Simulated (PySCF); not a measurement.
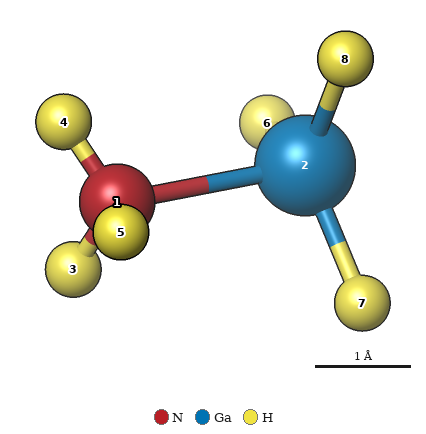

Figure 1. The structure (ball-and-stick view, seen at an oblique angle; atoms are numbered from 1 in the order of the input). Sticks mark near contacts. Bond lengths as drawn: Ga–H 1.58 Å, Ga–N 2.15 Å and H–N 1.01 Å.

## GaNH6: property calculation

- system: GaNH6, SMILES [NH3+][GaH3-]
- method: wB97M-V/STO-3G, RKS (PySCF 2.14.0)

The geometry comes from this level: PBE0-D4/def2-TZVP.

The input (run.py)
```python
# [NH3+][GaH3-]
import numpy
from pyscf import gto, scf, dft, lo

mol = gto.Mole()
mol.atom = '''
N       -0.313300      -0.153600      -0.970200
Ga       0.367200       0.153200       1.047500
H       -0.334500       0.723200      -1.478000
H       -1.247400      -0.546600      -0.977000
H        0.302300      -0.790400      -1.462500
H       -0.755200       1.164500       1.515600
H        1.800200       0.736200       0.718800
H        0.273000      -1.343500       1.550100
'''
mol.max_memory = 1860
mol.charge = 0
mol.spin = 0
mol.verbose = 3
mol.basis = 'sto-3g'
mol.build()

calc0 = dft.RKS(mol, xc='wb97m-v')
calc0.conv_tol = 1e-10
calc0.grids.level = 4
calc0.nlcgrids.level = 1
calc0.kernel()
if not calc0.converged:
    calc0 = calc0.newton().run(calc0.mo_coeff, calc0.mo_occ)

e_tot = calc0.e_tot
print('E = %.10f Eh' % e_tot)
dip = calc0.dip_moment()
pop, q = calc0.mulliken_pop()
quad = calc0.quad_moment()
occ = calc0.mo_coeff[:, calc0.mo_occ > 0]
iaos = lo.vec_lowdin(lo.iao.iao(mol, occ), calc0.get_ovlp())
c = iaos.T @ calc0.get_ovlp() @ occ
pop_iao, q_iao = scf.hf.mulliken_pop(lo.iao.reference_mol(mol), (c * calc0.mo_occ[calc0.mo_occ > 0]) @ c.T, numpy.eye(c.shape[0]), verbose=0)
print('IAO charges', numpy.round(q_iao, 4))
```

Run on 1 thread of Arm Neoverse V2, 24 GiB of memory available, shared host.

Launch command:
```bash
OMP_NUM_THREADS=1 python run.py
```

Log
```
converged SCF energy = -1959.88741772707
E = -1959.8874177271 Eh
Dipole moment(X, Y, Z, Debye): -2.08143, -0.93831, -6.17133
 ** Mulliken pop  **
pop of  0 N 1s            1.99449
pop of  0 N 2s            1.56978
pop of  0 N 2px           1.20359
pop of  0 N 2py           1.17368
pop of  0 N 2pz           1.49632
pop of  1 Ga 1s           1.99999
pop of  1 Ga 2s           1.99918
pop of  1 Ga 3s           1.99865
pop of  1 Ga 4s           1.23025
pop of  1 Ga 2px          1.99966
pop of  1 Ga 2py          1.99967
pop of  1 Ga 2pz          1.99961
pop of  1 Ga 3px          1.98464
pop of  1 Ga 3py          1.98499
pop of  1 Ga 3pz          1.98119
pop of  1 Ga 4px          0.89786
pop of  1 Ga 4py          0.92730
pop of  1 Ga 4pz          0.60987
pop of  1 Ga 3dxy         1.89768
pop of  1 Ga 3dyz         1.94255
pop of  1 Ga 3dz^2        1.77357
pop of  1 Ga 3dxz         1.90413
pop of  1 Ga 3dx2-y2      1.89873
pop of  2 H 1s            0.74918
pop of  3 H 1s            0.74917
pop of  4 H 1s            0.74914
pop of  5 H 1s            1.09505
pop of  6 H 1s            1.09505
pop of  7 H 1s            1.09505
 ** Mulliken atomic charges  **
charge of    0N =     -0.43786
charge of    1Ga =     -0.02951
charge of    2H =      0.25082
charge of    3H =      0.25083
charge of    4H =      0.25086
charge of    5H =     -0.09505
charge of    6H =     -0.09505
charge of    7H =     -0.09505
Traceless quadrupole moment (Debye*A):

IAO charges [-0.5063  0.3983  0.2608  0.2608  0.2608 -0.2248 -0.2248 -0.2248]
```

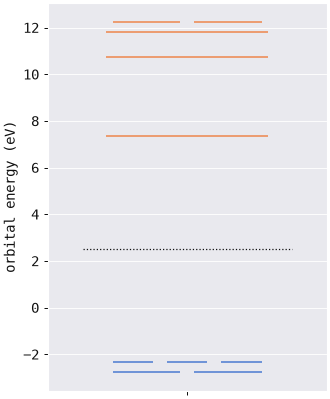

Figure 2. Orbital energies near the frontier; the dotted line parts filled from empty levels, and levels within 0.02 eV of each other stand side by side. Highest filled −2.34 eV, lowest empty 7.37 eV, 9.71 eV apart.

Results in brief

| quantity | value |
| --- | --- |
| outcome | converged |
| total energy | −1959.887418 hartree |
| basis functions | 29 |
| HOMO | −2.34 eV |
| LUMO | 7.37 eV |
| dipole moment | 6.58 D |
| wall time | 42 s |
| peak memory | 0.24 GiB |
